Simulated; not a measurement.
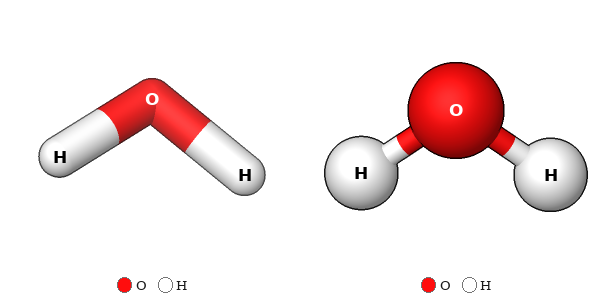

Figure made from data computed with an electronic-structure code.

Two views of one molecule.

**Count the atoms of each element.**

H₂O, 3 atoms: 2 hydrogen and 1 oxygen.

**How many bonds of each kind are drawn?**

2 O–H. Sticks follow a distance rule.

**Give the symmetry (Schoenflies symbol).**

C2v.

Time and hardware: the PBE0-D4/def2-TZVP relaxation behind this (3 atoms in its input) took 0.55 s (wall time) on 4 threads of Arm Neoverse V2. The host was shared with other jobs. The program was a development build.
